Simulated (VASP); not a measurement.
# BaZrO3: structure and properties in VASP, part 3 of 4

What structure and properties does PBE + D3(BJ) give BaZrO3, and how near are they to the measured ones? The start is a cell from a database of measured crystal structures.

VASP 6.6.1; PBE with D3(BJ); plane waves and PAW (Ba_sv, Zr_sv, O).

So far, gap on the k-mesh (eV): step 2 (relaxing cell and atoms (PBE + D3(BJ))) 3.26; step 4 (density, ELF and potential (PBE + D3(BJ))) 3.26; step 6 (total and projected DOS (PBE + D3(BJ))) 3.21. The relaxed cell has a = 4.212 Å (conventional setting).

**7. Zone-centre phonons (PBE + D3(BJ))**

Zone-centre modes test whether the atoms sit at a minimum within this cell. IBRION = 6 takes the force constants from differences of forces between displaced cells, so the forces must be tight.

INCAR reads:

```
SYSTEM = BaZrO3
PREC = Accurate
ENCUT = 520
EDIFF = 1E-08
NELM = 100
ISMEAR = 0
SIGMA = 0.05
LREAL = .FALSE.
ALGO = Normal
GGA = PE
IVDW = 12
NBANDS = 26
LASPH = .TRUE.
LORBIT = 11
LWAVE = .FALSE.
LCHARG = .FALSE.
KPAR = 4
IBRION = 6
NFREE = 2
POTIM = 0.015
ISIF = 2
NSW = 1
```

POSCAR reads:

```
BaZrO3
1.0
    4.2120241836      0.0000000000      0.0000000000
    0.0000000000      4.2120241836      0.0000000000
    0.0000000000      0.0000000000      4.2120241836
Ba Zr O
1 1 3
Direct
    0.0000000000      0.0000000000      0.0000000000
    0.5000000000      0.5000000000      0.5000000000
    0.0000000000      0.5000000000      0.5000000000
    0.5000000000      0.0000000000      0.5000000000
    0.5000000000      0.5000000000      0.0000000000
```

KPOINTS reads:

```
Automatic mesh
0
Gamma
5 5 5
0 0 0
```

Potentials, in the order of the species: Ba_sv, Zr_sv and O (PBE family, release 64).

Command:

```
$ mpirun -np 4 vasp_std
```

Log:

```text
[... set-up lines as in an earlier step ...]
 entering main loop
       N       E                     dE             d eps       ncg     rms          rms(c)
[... 13 cycles as in an earlier step ...]
DAV:  14    -0.417123310257E+02   -0.33196E-06   -0.27448E-06   582   0.129E-02    0.189E-03
DAV:  15    -0.417123310435E+02   -0.17810E-07   -0.25736E-07   706   0.350E-03    0.822E-04
DAV:  16    -0.417123310513E+02   -0.77325E-08   -0.30932E-08   596   0.118E-03
   1 F= -.42923087E+02 E0= -.42923087E+02  d E =-.343260E-16
 Found     4 degrees of freedom:
 Finite differences POTIM= 0.01500 DOF=   4
 bond charge predicted
       N       E                     dE             d eps       ncg     rms          rms(c)
DAV:   1    -0.417113446574E+02    0.98639E-03   -0.27990E-01   936   0.194E+00    0.124E-01
DAV:   2    -0.417119052759E+02   -0.56062E-03   -0.74829E-03  1142   0.348E-01    0.512E-02
DAV:   3    -0.417119178298E+02   -0.12554E-04   -0.20365E-04  1226   0.508E-02    0.257E-02
DAV:   4    -0.417119202913E+02   -0.24616E-05   -0.10581E-05  1132   0.230E-02    0.786E-03
DAV:   5    -0.417119210663E+02   -0.77498E-06   -0.14029E-06  1104   0.916E-03    0.123E-03
DAV:   6    -0.417119210034E+02    0.62892E-07   -0.14773E-07  1096   0.249E-03    0.405E-04
DAV:   7    -0.417119209944E+02    0.90413E-08   -0.16126E-08   880   0.894E-04
   2 F= -.42922679E+02 E0= -.42922679E+02  d E =-.361835E-16
[...]
3 F= -.42922679E+02 E0= -.42922679E+02  d E =-.299530E-16
[...]
4 F= -.42922220E+02 E0= -.42922220E+02  d E =-.355175E-16
[...]
5 F= -.42922220E+02 E0= -.42922220E+02  d E =-.182947E-18
[...]
6 F= -.42921769E+02 E0= -.42921769E+02  d E =-.100824E-18
[...]
7 F= -.42921769E+02 E0= -.42921769E+02  d E =-.141045E-17
[...]
8 F= -.42922787E+02 E0= -.42922787E+02  d E =-.645240E-17
 Finite differences progress:
  Degree of freedom:   4/  4
  Displacement:        1/  2
  Total:               7/  8
 bond charge predicted
       N       E                     dE             d eps       ncg     rms          rms(c)
DAV:   1    -0.417096782340E+02    0.23522E-02   -0.34515E+00  1582   0.101E+01    0.181E-01
DAV:   2    -0.417125985028E+02   -0.29203E-02   -0.39855E-02  1728   0.109E+00    0.114E-01
DAV:   3    -0.417120706686E+02    0.52783E-03   -0.12245E-03  1932   0.214E-01    0.456E-02
DAV:   4    -0.417120256416E+02    0.45027E-04   -0.44086E-04  1666   0.119E-01    0.191E-02
DAV:   5    -0.417120300375E+02   -0.43959E-05   -0.39292E-05  1632   0.322E-02    0.140E-02
DAV:   6    -0.417120309041E+02   -0.86660E-06   -0.39108E-06  1740   0.146E-02    0.510E-03
DAV:   7    -0.417120304066E+02    0.49746E-06   -0.17386E-06  1652   0.870E-03    0.120E-03
DAV:   8    -0.417120304467E+02   -0.40077E-07   -0.52031E-07  1652   0.391E-03    0.102E-03
DAV:   9    -0.417120304454E+02    0.12387E-08   -0.50928E-08  1570   0.150E-03
   9 F= -.42922787E+02 E0= -.42922787E+02  d E =-.133835E-15
 Finite differences progress:
  Degree of freedom:   4/  4
  Displacement:        2/  2
  Total:               8/  8
```

Wall time 1.8 min (4 MPI ranks of AMD EPYC 7R13 (Zen 3), shared host); peak memory 0.9 GiB; 6.9 min of CPU time.

OUTCAR, selected parts (step 7):

```text
   NELECT =      40.0000    total number of electrons

 Edisp (eV)   -1.21076

 E-fermi :   3.8576

 k-point     1 :       0.0000    0.0000    0.0000
  band No.  band energies     occupation
    ...
     16       2.7213      2.00000
     17       2.7213      2.00000
     18       3.4438      2.00000
     19       3.4444      2.00000
     20       3.4445      2.00000
     21       6.8405      0.00000
     22       6.8408      0.00000
     23       6.8422      0.00000
     24       8.3198      0.00000
     25       8.3203      0.00000
    ...

 Edisp (eV)   -1.21076

  Total      -0.00433    -0.00091    -0.00159     0.00000     0.00000     0.00000
  in kB      -0.09292    -0.01959    -0.03401     0.00000     0.00000     0.00000
  external pressure =       -0.05 kB  Pullay stress =        0.00 kB

 POSITION                                       TOTAL-FORCE (eV/Angst)
 -----------------------------------------------------------------------------------
      0.00000      0.00000      0.00000         0.000000      0.006329      0.000000
      2.10601      2.10601      2.10601         0.000000     -0.003973      0.000000
      0.00000      2.09101      2.10601         0.000000      0.040295      0.000000
      2.10601      0.00000      2.10601         0.000000     -0.051063      0.000000
      2.10601      2.10601      0.00000         0.000000      0.008412      0.000000
 -----------------------------------------------------------------------------------
    total drift:                                0.000001     -0.000025     -0.000001

  FREE ENERGIE OF THE ION-ELECTRON SYSTEM (eV)
  ---------------------------------------------------
  free  energy   TOTEN  =       -42.9227867820 eV

  energy  without entropy=      -42.9227867820  energy(sigma->0) =      -42.92278678

 Eigenvectors and eigenvalues of the dynamical matrix
 ----------------------------------------------------

   1 f  =   14.662037 THz    92.124298 2PiTHz  489.072922 cm-1    60.637287 meV
             X         Y         Z           dx          dy          dz
      0.000000  0.000000  0.000000    -0.002158   -0.027466    0.000000
      2.106012  2.106012  2.106012    -0.008487   -0.108009    0.000000
      0.000000  2.106012  2.106012     0.071168   -0.283892    0.000000
      2.106012  0.000000  2.106012    -0.022308    0.905679   -0.000000
      2.106012  2.106012  0.000000    -0.022308   -0.283892    0.000000

   2 f  =   14.662037 THz    92.124298 2PiTHz  489.072922 cm-1    60.637287 meV
             X         Y         Z           dx          dy          dz
      0.000000  0.000000  0.000000    -0.027466    0.002158   -0.000000
      2.106012  2.106012  2.106012    -0.108009    0.008487    0.000000
      0.000000  2.106012  2.106012     0.905679    0.022308   -0.000000
      2.106012  0.000000  2.106012    -0.283892   -0.071168    0.000000
      2.106012  2.106012  0.000000    -0.283892    0.022308   -0.000000

   3 f  =   14.662037 THz    92.124298 2PiTHz  489.072922 cm-1    60.637287 meV
             X         Y         Z           dx          dy          dz
      0.000000  0.000000  0.000000     0.000000    0.000000   -0.027551
      2.106012  2.106012  2.106012     0.000000    0.000000   -0.108342
      0.000000  2.106012  2.106012    -0.000000    0.000000   -0.284767
      2.106012  0.000000  2.106012     0.000000   -0.000000   -0.284767
      2.106012  2.106012  0.000000     0.000000    0.000000    0.908470

   4 f  =    5.696893 THz    35.794633 2PiTHz  190.027887 cm-1    23.560445 meV
             X         Y         Z           dx          dy          dz
      0.000000  0.000000  0.000000     0.000000   -0.000000    0.000000
      2.106012  2.106012  2.106012    -0.000000    0.000000   -0.000000
      0.000000  2.106012  2.106012     0.000000   -0.530558    0.459334
      2.106012  0.000000  2.106012     0.086721   -0.000000   -0.459334
      2.106012  2.106012  0.000000    -0.086721    0.530558    0.000000

[...]
X         Y         Z           dx          dy          dz
      0.000000  0.000000  0.000000     0.081569    0.047037    0.232119
      2.106012  2.106012  2.106012    -0.240816   -0.138866   -0.685282
      0.000000  2.106012  2.106012     0.059943    0.079278    0.391223
      2.106012  0.000000  2.106012     0.137480    0.034566    0.391223
      2.106012  2.106012  0.000000     0.137480    0.079278    0.170578

   9 f  =    5.588386 THz    35.112864 2PiTHz  186.408490 cm-1    23.111697 meV
             X         Y         Z           dx          dy          dz
      0.000000  0.000000  0.000000     0.122413   -0.218538    0.001267
      2.106012  2.106012  2.106012    -0.361398    0.645186   -0.003742
      0.000000  2.106012  2.106012     0.089958   -0.368332    0.002136
      2.106012  0.000000  2.106012     0.206320   -0.160597    0.002136
      2.106012  2.106012  0.000000     0.206320   -0.368332    0.000931

  10 f  =    3.138259 THz    19.718263 2PiTHz  104.681051 cm-1    12.978790 meV
             X         Y         Z           dx          dy          dz
      0.000000  0.000000  0.000000     0.316794    0.583354   -0.002871
      2.106012  2.106012  2.106012    -0.159577   -0.293850    0.001446
      0.000000  2.106012  2.106012    -0.137207   -0.375336    0.001847
      2.106012  0.000000  2.106012    -0.203829   -0.252657    0.001847
      2.106012  2.106012  0.000000    -0.203829   -0.375336    0.001243

  11 f  =    3.138259 THz    19.718263 2PiTHz  104.681051 cm-1    12.978790 meV
             X         Y         Z           dx          dy          dz
      0.000000  0.000000  0.000000    -0.030074    0.013069   -0.663019
      2.106012  2.106012  2.106012     0.015149   -0.006583    0.333979
      0.000000  2.106012  2.106012     0.013025   -0.008409    0.426593
      2.106012  0.000000  2.106012     0.019350   -0.005660    0.426593
      2.106012  2.106012  0.000000     0.019350   -0.008409    0.287160

  12 f  =    3.138259 THz    19.718263 2PiTHz  104.681051 cm-1    12.978790 meV
             X         Y         Z           dx          dy          dz
      0.000000  0.000000  0.000000     0.582585   -0.316538   -0.032665
      2.106012  2.106012  2.106012    -0.293463    0.159448    0.016454
      0.000000  2.106012  2.106012    -0.252324    0.203664    0.021017
      2.106012  0.000000  2.106012    -0.374842    0.137096    0.021017
      2.106012  2.106012  0.000000    -0.374842    0.203664    0.014148

  13 f/i=    0.006096 THz     0.038300 2PiTHz    0.203331 cm-1     0.025210 meV
             X         Y         Z           dx          dy          dz
      0.000000  0.000000  0.000000    -0.248614    0.602470   -0.266548
      2.106012  2.106012  2.106012    -0.202688    0.491176   -0.217309
      0.000000  2.106012  2.106012    -0.085129    0.206481   -0.091353
      2.106012  0.000000  2.106012    -0.085206    0.206294   -0.091353
      2.106012  2.106012  0.000000    -0.085206    0.206481   -0.091270

  14 f/i=    0.006096 THz     0.038300 2PiTHz    0.203331 cm-1     0.025210 meV
             X         Y         Z           dx          dy          dz
      0.000000  0.000000  0.000000     0.641993    0.285498    0.046503
      2.106012  2.106012  2.106012     0.523398    0.232758    0.037913
      0.000000  2.106012  2.106012     0.219827    0.097847    0.015938
      2.106012  0.000000  2.106012     0.220027    0.097758    0.015938
      2.106012  2.106012  0.000000     0.220027    0.097847    0.015923

  15 f/i=    0.006096 THz     0.038300 2PiTHz    0.203331 cm-1     0.025210 meV
             X         Y         Z           dx          dy          dz
      0.000000  0.000000  0.000000    -0.147860    0.226601    0.650090
      2.106012  2.106012  2.106012    -0.120546    0.184741    0.529999
      0.000000  2.106012  2.106012    -0.050629    0.077662    0.222802
      2.106012  0.000000  2.106012    -0.050675    0.077591    0.222802
      2.106012  2.106012  0.000000    -0.050675    0.077662    0.222599

 ELASTIC MODULI CONTR FROM IONIC RELAXATION (kBar)
 Direction    XX          YY          ZZ          XY          YZ          ZX
 --------------------------------------------------------------------------------
 XX           0.0000      0.0000      0.0000      0.0000      0.0000      0.0000
 YY           0.0000      0.0000      0.0000      0.0000      0.0000      0.0000
 ZZ           0.0000      0.0000      0.0000      0.0000      0.0000      0.0000
 XY           0.0000      0.0000      0.0000      0.0000      0.0000      0.0000
 YZ           0.0000      0.0000      0.0000      0.0000      0.0000      0.0000
 ZX           0.0000      0.0000      0.0000      0.0000      0.0000      0.0000
 --------------------------------------------------------------------------------

[... 8 parts as in an earlier step ...]

[... 9 further parts left out ...]
```

CONTCAR:

```
BaZrO3
   1.00000000000000
     4.2120241835999996    0.0000000000000000    0.0000000000000000
     0.0000000000000000    4.2120241835999996    0.0000000000000000
     0.0000000000000000    0.0000000000000000    4.2120241835999996
  Ba              Zr              O
     1     1     3
Direct
     0.0000000000000000    0.0000000000000000    0.0000000000000000
     0.5000000000000000    0.5000000000000000    0.5000000000000000
     0.0000000000000000    0.4964387668859063    0.5000000000000000
     0.5000000000000000    0.0000000000000000    0.5000000000000000
     0.5000000000000000    0.5000000000000000    0.0000000000000000
```

The last energy, forces, stress and levels in OUTCAR belong to the last displaced cell, not to the cell of POSCAR.

This step gave:

| Property | Result |
| --- | --- |
| bands | 26 |
| irreducible k-points | 10 |
| pressure of the cell | -0.003391 GPa |
| largest force of the cell | 0 eV/Å |

Transverse limit, no LO-TO splitting. The modes at Γ (shares of kinetic energy by element, %):

| mode | frequency (cm⁻¹) | symmetry | Ba % | Zr % | O % |
| --- | --- | --- | --- | --- | --- |
| 1 | -0.2 | acoustic | 50 | 33 | 17 |
| 2 | -0.2 | acoustic | 50 | 33 | 17 |
| 3 | -0.2 | acoustic | 50 | 33 | 17 |
| 4 | 104.7 | T1u | 44 | 11 | 45 |
| 5 | 104.7 | T1u | 44 | 11 | 45 |
| 6 | 104.7 | T1u | 44 | 11 | 45 |
| 7 | 186.4 | T1u | 6 | 55 | 39 |
| 8 | 186.4 | T1u | 6 | 55 | 39 |
| 9 | 186.4 | T1u | 6 | 55 | 39 |
| 10 | 190.0 | T2u | 0 | 0 | 100 |
| 11 | 190.0 | T2u | 0 | 0 | 100 |
| 12 | 190.0 | T2u | 0 | 0 | 100 |
| 13 | 489.1 | T1u | 0 | 1 | 99 |
| 14 | 489.1 | T1u | 0 | 1 | 99 |
| 15 | 489.1 | T1u | 0 | 1 | 99 |

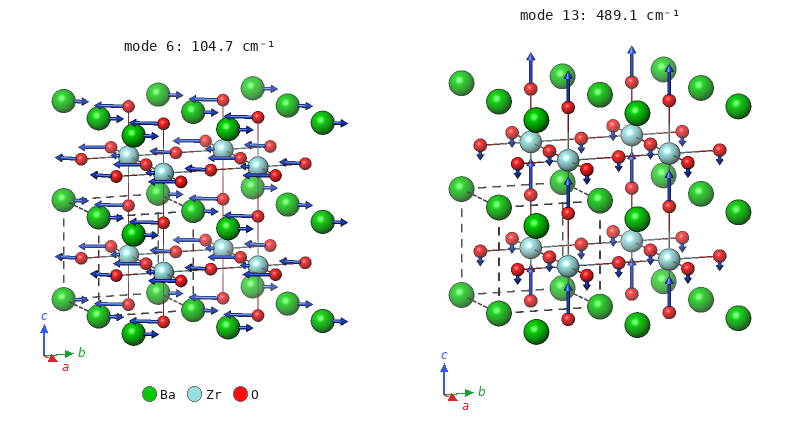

Displacement patterns of modes 6 and 13 at Γ; arrows are exaggerated. 2×2×2 cells are drawn. Some periodic images of atoms are drawn too.

The three acoustic modes lie within 0.2 cm⁻¹ of zero, and all others are real. By the characters of their eigenvectors the optical modes sort into (cm⁻¹) infrared active: T1u 105, T1u 186, T1u 489; silent: T2u 190.

[end of part 3 of 4]

[Lines on the potential files, build, host, timing and source positions are cut from VASP's logs without a mark.]

[Logs are printed without paths, hosts, clocks, repeated set-up lines and the standing remarks that a program may print on its own settings, such as how far it seeks lower states.]

[Hosts, paths, dates, database ids (printed as entryN), source tags and the programs' standing remarks are cut or masked in the printed files.]

[A measured line is paired with the nearest computed mode of its activity, which favours agreement.]

[In band tables of VASP the shares of atoms and orbitals are scaled to a sum of 1 inside the atoms' spheres.]
